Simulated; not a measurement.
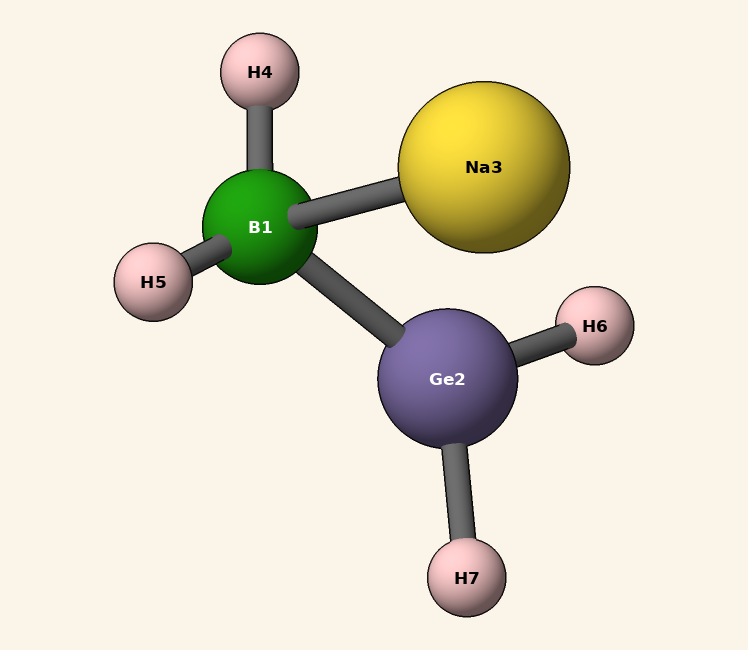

The questions are on Mulliken charges. Computed geometry: PBE0-D4/def2-TZVP optimisation. No frequency run is at hand to confirm it as a minimum. Properties computed with RKS PBE0-D4/def2-TZVP.

List the Mulliken charges.

| atom | value (e) |
| --- | --- |
| B1 | −0.29 |
| Ge2 | −0.25 |
| Na3 | 0.54 |
| H4 | 0.01 |
| H5 | 0.01 |
| H6 | −0.01 |
| H7 | −0.01 |

Mulliken values depend strongly on the basis set and can even reverse the polarity of a bond.

The PBE0-D4/def2-TZVP run behind this (7 atoms in its input) took 17 s of wall time on 2 threads of Intel Xeon Platinum 8488C. The host was shared with other jobs. The program was a development build.
